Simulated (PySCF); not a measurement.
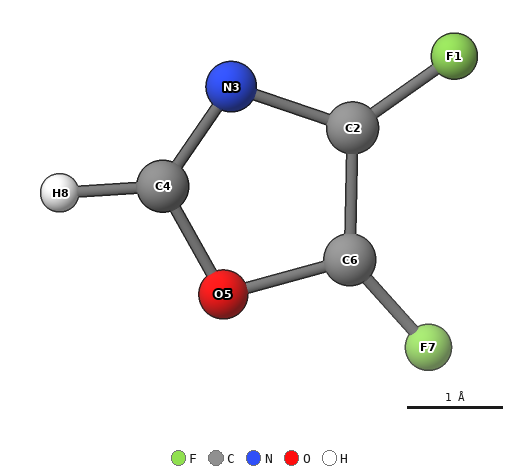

Figure 1. The input geometry of run 1 (ball-and-stick view, seen on its broad side; atoms are numbered from 1 in the order of the input).

**Two runs on C3HF2NO**

System: C3HF2NO, SMILES Fc1ncoc1F.
Method of run 1: GIAO PBE0/pcSseg-1 NMR shielding, non-relativistic, gas phase (PySCF 2.14.0).

The geometry comes from this level: GFN2-xTB, MD frame at 250 fs, 300 K. Text and figures count atoms from 1; the logs count them from 0 in places.

Input file, run 1:
```
{"job": {"kind": "nmr", "xc": "PBE0", "basis": "pcSseg-1", "pop": false}, "charge": 0, "multiplicity": 1}
F     -1.752600    -1.676400    -0.274000
C     -0.771500    -0.839300    -0.033000
N      0.523300    -1.170200     0.186300
C      1.131700    -0.070500     0.384400
O      0.405100     1.017100     0.272800
C     -0.874400     0.541500     0.067400
F     -1.740200     1.423800    -0.346700
H      2.219300     0.111200     0.328000
```

The first line tells a small driver script what to run in PySCF; the rest is the geometry in Å.

Command:
```bash
OMP_NUM_THREADS=1 python <driver script> task.json out
```

Hardware: 1 CPU thread, shared host.

Output (run 1):
```
coarse grid: 8200 points
cycle   1  E = -443.8701605241  dE =  1.664e+00  |g| = 7.226e-01  |ddm| = 2.807e+00
cycle   2  E = -443.7674372729  dE =  1.027e-01  |g| = 1.073e+00  |ddm| = 1.012e+00
cycle   3  E = -443.9594387879  dE = -1.920e-01  |g| = 6.336e-02  |ddm| = 6.513e-01
cycle   4  E = -443.9597955447  dE = -3.568e-04  |g| = 4.544e-02  |ddm| = 7.359e-02
cycle   5  E = -443.9602564252  dE = -4.609e-04  |g| = 6.504e-03  |ddm| = 3.666e-02
cycle   6  E = -443.9602640029  dE = -7.578e-06  |g| = 2.235e-03  |ddm| = 5.616e-03
final grid: 84408 points
cycle   7  E = -444.0214307104  dE = -2.199e-05  |g| = 9.231e-03  |ddm| = 1.791e-02
cycle   8  E = -444.0214068261  dE =  2.388e-05  |g| = 1.497e-02  |ddm| = 1.208e-02
cycle   9  E = -444.0214450225  dE = -3.820e-05  |g| = 1.452e-03  |ddm| = 7.867e-03
cycle  10  E = -444.0214454629  dE = -4.404e-07  |g| = 4.123e-04  |ddm| = 1.231e-03
cycle  11  E = -444.0214454974  dE = -3.444e-08  |g| = 9.367e-05  |ddm| = 3.469e-04
cycle  12  E = -444.0214454989  dE = -1.521e-09  |g| = 4.367e-05  |ddm| = 1.001e-04
cycle  13  E = -444.0214454993  dE = -4.201e-10  |g| = 1.054e-05  |ddm| = 4.135e-05
converged SCF energy = -444.0214454993

GIAO shielding tensors (ppm)
atom      isotropic    diamagn.    paramagn.     s11        s22        s33       span
  0 F      333.037     469.687    -136.650    267.766    316.565    414.780    147.014
  1 C       41.023     253.509    -212.486      5.426     36.246     81.397     75.971
  2 N      -13.691     331.572    -345.263   -179.515    -61.939    200.381    379.897
  3 C       50.190     253.955    -203.765    -16.668     58.238    109.001    125.669
  4 O       13.700     399.679    -385.979    -98.586    -51.157    190.843    289.429
  5 C       28.501     253.310    -224.809     -9.077     24.336     70.243     79.320
  6 F      310.792     469.960    -159.168    265.940    283.156    383.279    117.339
  7 H       24.212      27.991      -3.779     19.476     24.214     28.947      9.471
```

The input of run 2 differs as follows (lines with − go, lines with + come):
```diff
-F     -1.752600    -1.676400    -0.274000
-C     -0.771500    -0.839300    -0.033000
-N      0.523300    -1.170200     0.186300
-C      1.131700    -0.070500     0.384400
-O      0.405100     1.017100     0.272800
-C     -0.874400     0.541500     0.067400
-F     -1.740200     1.423800    -0.346700
-H      2.219300     0.111200     0.328000
+F     -1.976500    -1.763200    -0.304600
+C     -0.893600    -0.984400    -0.223900
+N      0.334800    -1.381200    -0.597300
+C      1.099600    -0.379200    -0.459500
+O      0.510100     0.744100    -0.070300
+C     -0.770300     0.374000     0.102600
+F     -1.657700     1.375200     0.366800
+H      2.060400    -0.406600    -0.870800
```

What does this change do to the results?

With the same method and basis, run 2 lies 2.1 kcal/mol higher. The HOMO goes from −7.36 to −7.48 eV. The dipole moment goes from 1.74 to 1.91 D. Of all shieldings, the largest change is that of O5, by +19.2 ppm. The SCF takes 14 iterations against 13.

Output (run 2):
```
coarse grid: 8200 points
cycle   1  E = -443.8595915356  dE =  1.611e+00  |g| = 7.388e-01  |ddm| = 2.795e+00
cycle   2  E = -443.7333682967  dE =  1.262e-01  |g| = 1.149e+00  |ddm| = 1.072e+00
cycle   3  E = -443.9547435828  dE = -2.214e-01  |g| = 7.376e-02  |ddm| = 6.984e-01
cycle   4  E = -443.9551532889  dE = -4.097e-04  |g| = 5.548e-02  |ddm| = 7.640e-02
cycle   5  E = -443.9557627495  dE = -6.095e-04  |g| = 8.452e-03  |ddm| = 3.898e-02
cycle   6  E = -443.9557698484  dE = -7.099e-06  |g| = 5.826e-03  |ddm| = 8.734e-03
cycle   7  E = -443.9557768724  dE = -7.024e-06  |g| = 7.275e-04  |ddm| = 4.174e-03
final grid: 84408 points
cycle   8  E = -444.0181455188  dE = -2.328e-05  |g| = 1.107e-02  |ddm| = 1.916e-02
cycle   9  E = -444.0180995600  dE =  4.596e-05  |g| = 1.947e-02  |ddm| = 1.668e-02
cycle  10  E = -444.0181666917  dE = -6.713e-05  |g| = 1.653e-03  |ddm| = 1.116e-02
cycle  11  E = -444.0181672967  dE = -6.051e-07  |g| = 4.263e-04  |ddm| = 1.416e-03
cycle  12  E = -444.0181673296  dE = -3.282e-08  |g| = 1.097e-04  |ddm| = 3.395e-04
cycle  13  E = -444.0181673314  dE = -1.845e-09  |g| = 4.213e-05  |ddm| = 9.357e-05
cycle  14  E = -444.0181673318  dE = -4.068e-10  |g| = 1.103e-05  |ddm| = 3.888e-05
converged SCF energy = -444.0181673318

GIAO shielding tensors (ppm)
atom      isotropic    diamagn.    paramagn.     s11        s22        s33       span
  0 F      323.797     469.839    -146.042    256.230    327.937    387.224    130.994
  1 C       40.821     254.073    -213.252     15.639     33.251     73.573     57.934
  2 N      -24.209     332.457    -356.666   -188.625    -89.240    205.238    393.863
  3 C       53.820     252.237    -198.417    -15.560     67.037    109.982    125.542
  4 O       32.872     397.979    -365.107    -90.539    -16.006    205.159    295.699
  5 C       28.162     251.788    -223.626     -7.527     24.583     67.431     74.958
  6 F      294.956     470.969    -176.013    220.427    317.615    346.824    126.397
  7 H       25.166      29.518      -4.352     20.468     25.663     29.366      8.898
```

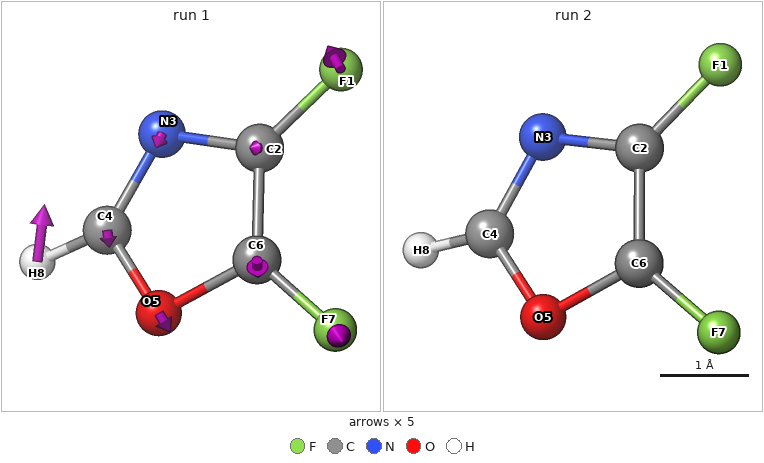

Figure 2. The two input geometries at one scale (ball-and-stick view, seen at a tilt). The pink arrows on the first give the shifts of the atoms after the best rigid fit, magnified 5 times. H8 moves most after the best rigid fit: 0.13 Å. Largest moves by element: H 0.13 Å, F 0.09 Å, C 0.07 Å, O 0.05 Å, N 0.04 Å. Among the contacts that change: C6–F7 1.304 → 1.364 Å, C4–H8 1.104 → 1.045 Å, O5–C6 1.380 → 1.344 Å, F1–C2 1.312 → 1.336 Å.

The two runs side by side:

```csv
quantity,run 1,run 2
outcome,converged,converged
total energy (hartree),−444.021445,−444.018167
HOMO (eV),−7.36,−7.48
LUMO (eV),−0.84,−0.81
dipole moment (D),1.74,1.91
shielding of F1 (ppm),333.0,323.8
shielding of N3 (ppm),−13.7,−24.2
shielding of C4 (ppm),50.2,53.8
shielding of O5 (ppm),13.7,32.9
shielding of C6 (ppm),28.5,28.2
shielding of F7 (ppm),310.8,295.0
shielding of H8 (ppm),24.2,25.2
SCF iterations,13,14
basis functions,124,124
wall time (shared host),29 s,21 s
```

Hardware for the timed runs behind this: one thread of Intel Xeon at 2.5 GHz. The machines were shared with other jobs.
